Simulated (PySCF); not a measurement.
**CHBrCl2 (bromodichloromethane) at 6 levels**

Aim: a comparison of 6 runs (B3LYP/6-31G*, BHLYP/6-31G*, M06-L/6-31G*, wB97M-V/6-31G*, wB97X/6-31G*, SCS-MP2/6-31G*) of CHBrCl2 (bromodichloromethane). The job is set up through a Python script.

The results are computed with PySCF 2.14.0.

2 further runs of the same task are left out: 2 set aside as unsound or not needed.

### 1 The structure to begin with

CHBrCl2 has 5 atoms, charge 0, and is taken as a singlet. As SMILES, `ClC(Cl)Br`. The coordinates come from a PBE0-D4/def2-TZVP relaxation.

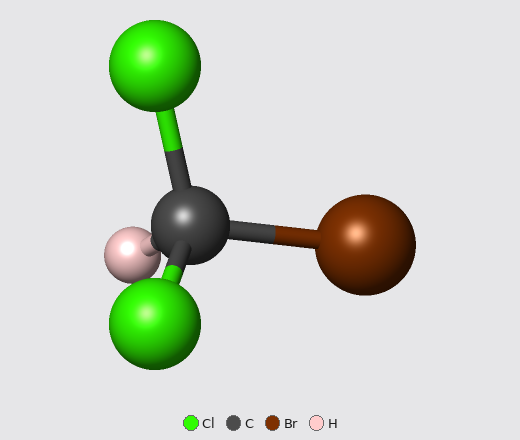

The structure, seen from a chosen angle (chlorine green, carbon dark grey, bromine brown, hydrogen pink).

### 2 A single-point energy at B3LYP/6-31G(d) (spherical functions) (run 1)

File calc.py:

```python
from pyscf import gto, dft

system = gto.Mole()
system.atom = '''
Cl  -0.545310   0.154210   1.648620
C    0.079970   0.086060   0.011540
Cl   1.215390  -1.235370  -0.189200
Br  -1.353490  -0.018800  -1.282480
H    0.603440   1.013890  -0.188490
'''
system.charge = 0
system.verbose = 4
system.basis = '6-31g*'
system.max_memory = 1860
system.build()

mf = dft.RKS(system)
mf.xc = 'b3lyp'
mf.grids.level = 5
mf.conv_tol = 1e-10
mf.kernel()
if not mf.converged:
    mf = mf.newton().run(mf.mo_coeff, mf.mo_occ)

e_final = mf.e_tot
print(f'total energy: {e_final:.8f} hartree')
```

On the command line:

```bash
OMP_NUM_THREADS=1 python calc.py
```

The log of the run:

```text
PySCF version 2.14.0

[... 71 lines left out ...]
converged SCF energy = -3532.94705502025
total energy: -3532.94705502 hartree
```

It took 16 s on 1 thread of Arm Neoverse V1, shared host; peak memory 0.44 GiB.

### 3 A single-point energy at BHLYP/6-31G(d) (spherical functions) (run 2)

File run.py:

```python
from pyscf import gto, dft

mol = gto.M(
    atom='''
Cl    -1.030487     0.291415     3.115440
C      0.151121     0.162630     0.021807
Cl     2.296754    -2.334511    -0.357536
Br    -2.557725    -0.035527    -2.423536
H      1.140336     1.915974    -0.356194
''',
    basis='6-31g*',
    max_memory=1860,
    unit='bohr',
    verbose=3,
)

mf = dft.RKS(mol)
mf.xc = 'bhandhlyp'
mf.conv_tol = 1e-10
mf.grids.level = 5
mf.kernel()
if not mf.converged:
    mf = mf.newton().run(mf.mo_coeff, mf.mo_occ)

e_tot = mf.e_tot
print('E = %.10f Eh' % e_tot)
```

On the command line:

```bash
OMP_NUM_THREADS=1 python run.py
```

The log of the run:

```text
converged SCF energy = -3532.85750069639
E = -3532.8575006964 Eh
```

Wall time 17 s (1 thread of Arm Neoverse V1, shared host); peak memory 0.44 GiB.

Runs 3 to 5 aren't shown in full; the table further down has their settings and results.

### 4 The energy at SCS-MP2/6-31G(d) (spherical functions) (run 6)

File job.py:

```python
from pyscf import gto, scf, mp

system = gto.Mole()
system.atom = [
    ('Cl', (-0.545310, 0.154210, 1.648620)),
    ('C', (0.079970, 0.086060, 0.011540)),
    ('Cl', (1.215390, -1.235370, -0.189200)),
    ('Br', (-1.353490, -0.018800, -1.282480)),
    ('H', (0.603440, 1.013890, -0.188490)),
]
system.max_memory = 1860
system.charge = 0
system.verbose = 4
system.spin = 0
system.basis = '6-31g*'
system.build()

hf = scf.RHF(system)
hf.conv_tol = 1e-10
hf.kernel()
if not hf.converged:
    hf = hf.newton().run(hf.mo_coeff, hf.mo_occ)

pt = mp.MP2(hf, frozen=20).run()
e_tot = hf.e_tot + 1.2 * pt.e_corr_os + pt.e_corr_ss / 3
print(f'total energy: {e_tot:.8f} hartree')
```

On the command line:

```bash
OMP_NUM_THREADS=1 python job.py
```

The log of the run:

```text
PySCF version 2.14.0

[... 61 lines left out ...]
converged SCF energy = -3529.48415562756
[... 1 line left out ...]
******** <class 'pyscf.mp.mp2.RMP2'> ********
nocc = 18, nmo = 64
frozen orbitals 20
E(RMP2) = -3530.1268894171  E_corr = -0.642733789536257
E(SCS-RMP2) = -3530.09409051345  E_corr = -0.609934885884751
E_corr(same-spin) = -0.186168071029336
E_corr(oppo-spin) = -0.456565718506921
total energy: -3530.09409051 hartree
```

It took 2.8 s on 1 thread of Arm Neoverse V1, shared host; peak memory 0.19 GiB.

### 5 All runs side by side

| run | level | nlc grid | integration grid | energy (Eh) | dipole moment (D) of the reference | HOMO energy (eV) | LUMO energy (eV) | wall time |
| --- | --- | --- | --- | --- | --- | --- | --- | --- |
| 1 | B3LYP/6-31G* (spherical functions) | – | 5 | -3532.947055 | 1.18 | -8.14 | -1.54 | 16 s |
| 2 | BHLYP/6-31G* (spherical functions) | – | 5 | -3532.857501 | 1.22 | -9.65 | -0.22 | 17 s |
| 3 | M06-L/6-31G* (spherical functions) | – | 5 | -3532.777655 | 1.16 | -7.40 | -2.09 | 29 s |
| 4 | wB97M-V/6-31G* (spherical functions) | 1 | 5 | -3532.696662 | 1.18 | -10.69 | 0.88 | 86 s |
| 5 | wB97X/6-31G* (spherical functions) | – | 5 | -3532.909401 | 1.21 | -10.86 | 0.95 | 36 s |
| 6 | SCS-MP2/6-31G* (spherical functions) | – | – | -3530.094091 | 1.28 | -11.61 | 2.55 | 2.8 s |

### 6 Outcome

```
                                           quantity           value
                                run 6: total energy  -3530.09409 Eh
        run 6: dipole moment (Hartree–Fock density)          1.28 D
         run 6: HOMO energy (Hartree–Fock orbitals)       -11.61 eV
         run 6: LUMO energy (Hartree–Fock orbitals)         2.55 eV
       run 6: HOMO–LUMO gap (Hartree–Fock orbitals)        14.17 eV
run 6: correlation energy (20 core orbitals frozen)      -609.9 mEh
```

What this shows: Over runs 1, 2, 3, 4, 5 the dipole moment (its size) runs from 1.16 D (M06-L/6-31G*) to 1.22 D (BHLYP/6-31G*). Over runs 1, 2, 3, 4, 5 the HOMO–LUMO gap runs from 5.31 eV (M06-L/6-31G*) to 11.80 eV (wB97X/6-31G*). Totals of different functionals can't be ranked against each other. All runs together took 3.1 min, the longest 86 s.
